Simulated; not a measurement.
# CH₂ on one face of a Zr slab

A Zr(0001) slab of 4 atomic planes with 0.25 of a monolayer of CH₂ on its upper face alone (a = 3.230 Å in the plane for the 1 × 1 cell; the run's own cell, to which the k-points belong, is 2 × 2). Each panel weighs the states by their share in the outer region on that side and the vacuum beyond, unfolded onto the zone of the 1 × 1 surface cell. Calculated with the PBE functional (a plane-wave cutoff of 420 eV and 6 × 6 × 1 k-points). Zero is the Fermi level.

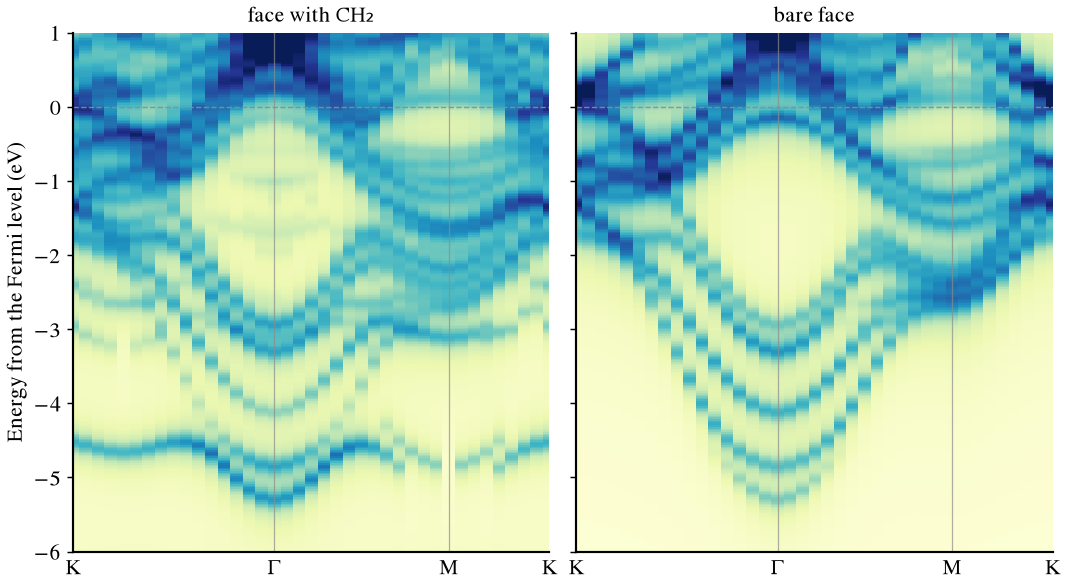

Some levels keep to one side. These, for example, have over 60 % of the weight in the outer layers of one face and under 10 % in those of the other:

| held by | point | energy (eV) | share there (%) | share at the other face (%) |
| --- | --- | --- | --- | --- |
| face with CH₂ | K | −4.53 | 100 | 0 |
| face with CH₂ | K | −0.60 | 96 | 0 |
| face with CH₂ | K | −0.39 | 92 | 3 |
| bare face | K | −0.75 | 97 | 0 |
| bare face | K | 0.13 | 93 | 3 |

The region with CH₂ holds one atomic plane of Zr and that of the other face two, so Zr's own bands carry less weight in the former. For comparison, half of the levels shown have more than 23 % of their weight in the outer layers with CH₂ and more than 44 % in those of the other face. In so thin a slab bulk bands appear as separate lines too, which reach both faces. For this picture levels are drawn 200 meV wide (full width at half height); dark means much weight. Each panel has its own colour scale. Spin–orbit coupling is left out.

Cost of the run (SCF, states at listed k-points, fields at the nuclei and DOS, PBE, Zr16H2C, 19 atoms, k-mesh 6×6×1, cutoff 420 eV): 96 s of wall time on 8 threads of Intel Xeon Platinum 8259CL at 2.50GHz (Skylake/Cascade Lake), shared host.
